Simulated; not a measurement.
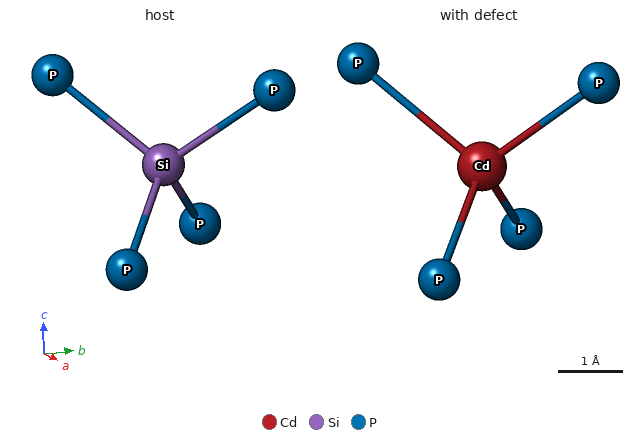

Left: perfect CdSiP₂. Right: the same region with one point defect, after relaxing the atoms in a supercell of 64 sites. Style: ball-and-stick. Shown: the atoms within 3.3 Å of one point, slightly off an axis.

Computed with an electronic-structure code, DFT, PBEsol, PAW, plane waves. (plane-wave cutoff 420 eV; k-point mesh 1 × 1 × 1; mesh shifted by (0.25, 0.25, 0.25); no spin polarisation) Fermi-Dirac smearing of 0.01 eV. The axes drawn are those of the host's conventional cell.

Q: Which defect is it?

A: A silicon atom is replaced by cadmium.

The charge state of the cell is 0.

Q: What does the relaxation do around it?

A: In the host the Si atom has 4 P at 2.25 Å; the Cd atom ends with 4 P at 2.44 to 2.54 Å. Of the host's atoms, a phosphorus atom moves furthest from its site, by 0.28 Å. The Cd atom itself moves 0.07 Å from where it was put.

The PBEsol relaxation behind this (64 atoms in its input) needed 6.7 s of wall time on one NVIDIA GB300 GPU, with 8 threads of Arm Neoverse V2. The machine was shared, so the time is rough. The program was a development build.
